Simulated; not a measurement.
# Spectral function of the MXene Sc₃C₂(OH)₂

The MXene sheet Sc₃C₂(OH)₂, relaxed in the plane (a = 3.273 Å in the plane). On the left, the states along lines of the zone; on the right, cuts at fixed wave vector, each scaled to its own maximum. Computed with PBE (a plane-wave cutoff of 420 eV and 12 × 12 × 1 k-points). Zero is the Fermi level.

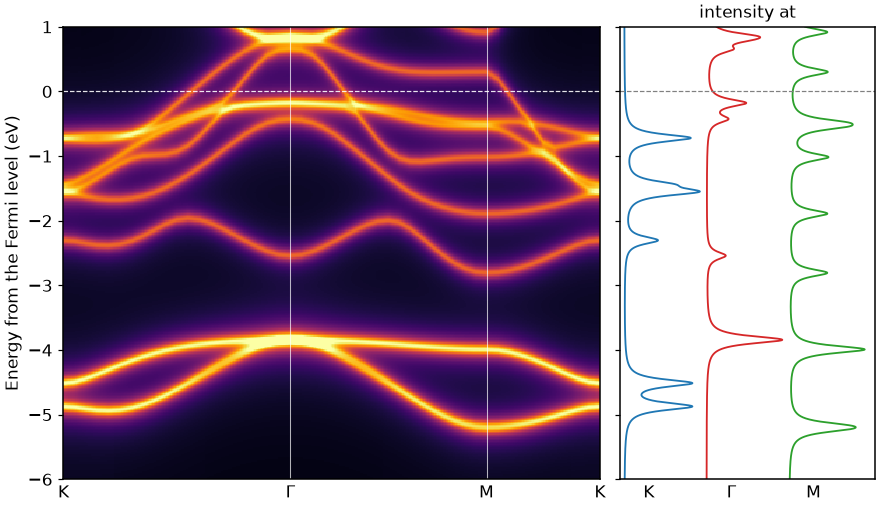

**At which energies does the curve at K peak, counting down from zero?** At −0.72 and −1.55 eV (and deeper ones).

**Is this a metal or does it have a gap?** Bands cross the Fermi level on this path, so the sheet is a metal in this calculation.

For this picture levels are drawn 140 meV wide (full width at half height), and joined by number between the computed points, so a crossing can look like a narrow gap; bright means much weight. Kohn–Sham levels stand in for the energies that photoemission would measure, and matrix elements, which fade or hide some bands in a real spectrum, are left out. Photoemission itself sees only the part below zero. The run ended without moments. A functional of this kind can miss a magnetic order and the gap that comes with it. Spin–orbit coupling is left out.

Cost of the run (SCF, states at listed k-points, fields at the nuclei and DOS, PBE, spin-polarised, Sc3H2C2O2, 9 atoms, k-mesh 12×12×1, cutoff 420 eV): 19 s of wall time on 8 threads of Arm Neoverse N1, shared host.
